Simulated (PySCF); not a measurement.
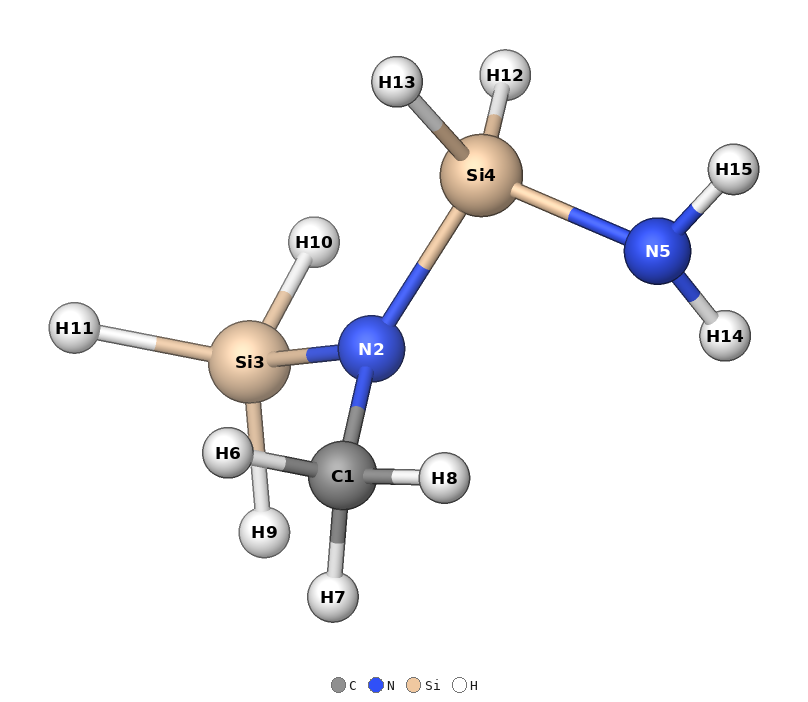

The geometry was computed by an optimisation with GFN2-xTB. No frequency run is at hand to confirm it as a minimum. Properties computed with B3LYP/pcJ-1 indirect spin-spin coupling, non-relativistic, gas phase (PySCF 2.14.0). Isotopes: 13C, 1H, 15N, 29Si.

Give the spin–spin coupling constants of these pairs, with the number of bonds between them: N2/H10, Si4/H15, N5/H12, N2/H15, Si4/H7.

| pair | bonds apart | J (Hz) |
| --- | --- | --- |
| N2, H10 | 2 | −5.9 |
| Si4, H15 | 2 | −5.0 |
| N5, H12 | 2 | −1.1 |
| N2, H15 | 3 | −3.8 |
| Si4, H7 | 3 | −10.1 |

The geometry is semi-empirical. Around Si such bond lengths and angles can be off by a tenth of an ångström or more and by several degrees, and values that hang on the shape move with them.

The B3LYP/pcJ-1 indirect spin-spin coupling run behind this (15 atoms in its input) took 66 s on one thread (processor not recorded).
